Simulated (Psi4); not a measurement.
**C2H5N (SMILES [H]/N=C\C) at PBE0/cc-pVQZ (density fitting, sweep point 6)**

What is the vertical ionisation energy of C2H5N at PBE0/cc-pVQZ (density fitting, sweep point 6)? The job is set up through a Python script.

The calculation is run with Psi4 1.11.

## Step 1: Starting point

C2H5N: 8 atoms, total charge 0, spin state singlet. SMILES: `[H]/N=C\C`. Geometry: relaxed at PBE0-D4/def2-TZVP.

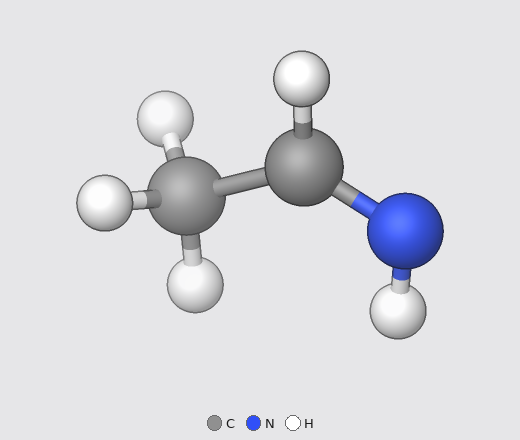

The structure, seen from a chosen angle (carbon grey, nitrogen blue, hydrogen white).

## Step 2: A single-point energy at PBE0/cc-pVQZ (density fitting, sweep point 6)

Input file run.py:

```python
import psi4

psi4.set_memory(1600000000)
psi4.set_num_threads(1)
psi4.core.set_output_file('psi4.out', False)

geom = psi4.geometry("""
0 1
C     -0.471200     0.591900    -0.316000
C      0.663100    -0.171000     0.284300
N      0.697800    -1.395000     0.593600
H     -0.168400     1.032800    -1.270700
H     -1.342300    -0.045400    -0.480200
H     -0.756700     1.422800     0.336400
H      1.571900     0.409700     0.476500
H     -0.194200    -1.845700     0.376100
symmetry c1
""")

psi4.set_options(dict(basis='cc-pVQZ', puream=True, scf_type='df', dft_radial_points=99, dft_spherical_points=590))

energy_value = psi4.energy('PBE0', molecule=geom)
print(f'PBE0 energy: {energy_value:.10f} Eh')
```

On the command line:

```
$ python run.py
```

psi4.out (excerpt; [...] marks lines left out):

```text
[...]
  Running in c1 symmetry.
[...]
  Nuclear repulsion =   71.159683989324563
[...]
  Multiplicity = 1
[...]
  Nalpha       = 12
  Nbeta        = 12
[...]
    Number of basis functions: 315
[...]
   @DF-RKS iter   1:  -133.53201487128581   -2.96204e-01   2.59646e-03 DIIS/ADIIS
[...]
   @DF-RKS iter   8:  -133.84694706585918   -1.27424e-07   3.60507e-07 DIIS
[...]
    Orbital Energies [Eh]
    ---------------------
    Doubly Occupied:
       1A    -14.365553     2A    -10.270041     3A    -10.231803
       4A     -0.933136     5A     -0.761561     6A     -0.609937
       7A     -0.481811     8A     -0.466366     9A     -0.448309
      10A     -0.397028    11A     -0.327628    12A     -0.278260
[...]
  @DF-RKS Final Energy:  -133.84694706585918
   => Energetics <=
    Nuclear Repulsion Energy =             71.1596839893245630
    One-Electron Energy =                -320.3237281865849582
    Two-Electron Energy =                 130.0811979415065025
    DFT Exchange-Correlation Energy =     -14.7641008101052673
    Empirical Dispersion Energy =           0.0000000000000000
    VV10 Nonlocal Energy =                  0.0000000000000000
    Total Energy =                       -133.8469470658591831
[...]
 Multipole Moments:
 ------------------------------------------------------------------------------------
     Multipole            Electronic (a.u.)      Nuclear  (a.u.)        Total (a.u.)
 ------------------------------------------------------------------------------------
 L = 1.  Multiply by 2.5417464519 to convert [e a0] to [Debye]
 Dipole X            :          1.4410738           -2.0525805           -0.6115067
 Dipole Y            :         -1.7045003            2.3867711            0.6822708
 Dipole Z            :          0.9408043           -1.3301061           -0.3893018
 Magnitude           :                                                    0.9954847
[...]
```

The script printed:

```text
PBE0 energy: -133.8469470659 Eh
```

Wall time 64 s (1 thread of Intel Xeon Platinum 8488C (Sapphire Rapids), shared host); peak memory 1.3 GiB.

## Step 3: The doublet cation at the same level

Input file c2h5n.py:

```python
import psi4

psi4.set_memory('1600 MB')
psi4.set_num_threads(1)
psi4.set_output_file('psi4.out', False)

mol = psi4.geometry("""
1 2
C     -0.471200     0.591900    -0.316000
C      0.663100    -0.171000     0.284300
N      0.697800    -1.395000     0.593600
H     -0.168400     1.032800    -1.270700
H     -1.342300    -0.045400    -0.480200
H     -0.756700     1.422800     0.336400
H      1.571900     0.409700     0.476500
H     -0.194200    -1.845700     0.376100
symmetry c1
""")

psi4.set_options({
    'basis': 'cc-pVQZ',
    'reference': 'uks',
    'puream': True,
    'scf_type': 'df',
    'dft_radial_points': 99,
    'dft_spherical_points': 590,
    'maxiter': 150,
})

e_tot = psi4.energy("PBE0", molecule=mol)
print('E =', round(e_tot, 9))
for k, v in sorted(psi4.core.scalar_variables().items()):
    print(f'{k:45s} {v:18.10f}')
```

On the command line:

```
$ python c2h5n.py
```

psi4.out (excerpt; [...] marks lines left out):

```text
[...]
  Running in c1 symmetry.
[...]
  Nuclear repulsion =   71.159683989324563
[...]
  Multiplicity = 2
[...]
  Nalpha       = 12
  Nbeta        = 11
[...]
    Number of basis functions: 315
[...]
   @DF-UKS iter   1:  -133.31818960352859   -8.23789e-02   1.87905e-03 ADIIS/DIIS
[...]
   @DF-UKS iter  10:  -133.47891596779624   -5.49078e-07   5.43833e-07 DIIS
[...]
   @S^2 Observed:                7.610668285E-01
[...]
    Orbital Energies [Eh]
    ---------------------
    Alpha Occupied:
       1A    -14.748417     2A    -10.576568     3A    -10.478771
       4A     -1.270198     5A     -1.025650     6A     -0.909008
       7A     -0.776528     8A     -0.771820     9A     -0.698750
      10A     -0.648556    11A     -0.632380    12A     -0.628199
    Alpha Virtual:
      13A     -0.289234    14A     -0.163492    15A     -0.134501
      16A     -0.106636    17A     -0.083276    18A     -0.079525
      19A     -0.038145    20A     -0.014561    21A     -0.007391
      22A      0.020961    23A      0.042982    24A      0.046138
      25A      0.083638    26A      0.086744    27A      0.148772
[...]
  @DF-UKS Final Energy:  -133.47891596779624
   => Energetics <=
    Nuclear Repulsion Energy =             71.1596839893245630
    One-Electron Energy =                -313.4069446954135856
    Two-Electron Energy =                 123.2748051340873445
    DFT Exchange-Correlation Energy =     -14.5064603957945568
    Empirical Dispersion Energy =           0.0000000000000000
    VV10 Nonlocal Energy =                  0.0000000000000000
    Total Energy =                       -133.4789159677962402
[...]
 Multipole Moments:
 ------------------------------------------------------------------------------------
     Multipole            Electronic (a.u.)      Nuclear  (a.u.)        Total (a.u.)
 ------------------------------------------------------------------------------------
 L = 1.  Multiply by 2.5417464519 to convert [e a0] to [Debye]
 Dipole X            :          1.8639289           -2.0525805           -0.1886515
 Dipole Y            :         -2.3035246            2.3867711            0.0832465
 Dipole Z            :          1.2408065           -1.3301061           -0.0892995
 Magnitude           :                                                    0.2247082
[...]
```

Standard output:

```text
E = -133.478915968
CURRENT ENERGY                                   -133.4789159678
CURRENT REFERENCE ENERGY                         -133.4789159678
DD SOLVATION ENERGY                                 0.0000000000
DFT FUNCTIONAL TOTAL ENERGY                      -133.4789159678
DFT TOTAL ENERGY                                 -133.4789159678
DFT VV10 ENERGY                                     0.0000000000
DFT XC ENERGY                                     -14.5064603958
GRID ELECTRONS ALPHA                               12.0000001103
GRID ELECTRONS BETA                                11.0000001349
GRID ELECTRONS TOTAL                               23.0000002452
NUCLEAR REPULSION ENERGY                           71.1596839893
ONE-ELECTRON ENERGY                              -313.4069446954
PCM POLARIZATION ENERGY                             0.0000000000
PE ENERGY                                           0.0000000000
SCF ITERATION ENERGY                             -133.4789159678
SCF ITERATIONS                                     10.0000000000
SCF TOTAL ENERGY                                 -133.4789159678
TWO-ELECTRON ENERGY                               123.2748051341
XC GRID RADIAL POINTS                              99.0000000000
XC GRID SPHERICAL POINTS                          590.0000000000
XC GRID TOTAL POINTS                           444211.0000000000
```

Run time: 2.2 min. Hardware: 1 thread of Intel Xeon Platinum 8488C (Sapphire Rapids), shared host; peak memory 1.3 GiB.

## Step 4: Summary of results

At PBE0/cc-pVQZ (density fitting, sweep point 6):

| quantity | value |
| --- | --- |
| singlet C2H5N: total energy | -133.84695 Eh |
| singlet C2H5N: dipole moment | 2.53 D |
| singlet C2H5N: HOMO energy | -7.57 eV |
| singlet C2H5N: LUMO energy | 0.01 eV |
| singlet C2H5N: HOMO–LUMO gap | 7.58 eV |
| doublet cation: total energy | -133.47892 Eh |
| doublet cation: HOMO energy (highest over α and β) | -16.67 eV |
| doublet cation: LUMO energy (lowest over α and β) | -12.37 eV |
| doublet cation: ⟨S²⟩ | 0.761 |
| vertical ionisation energy (to the doublet cation) | 10.015 eV |

**Reading.** The vertical ionisation energy comes to 10.01 eV (231 kcal/mol). −ε(HOMO) before ionisation, 7.57 eV, is 2.44 eV below this ionisation energy.
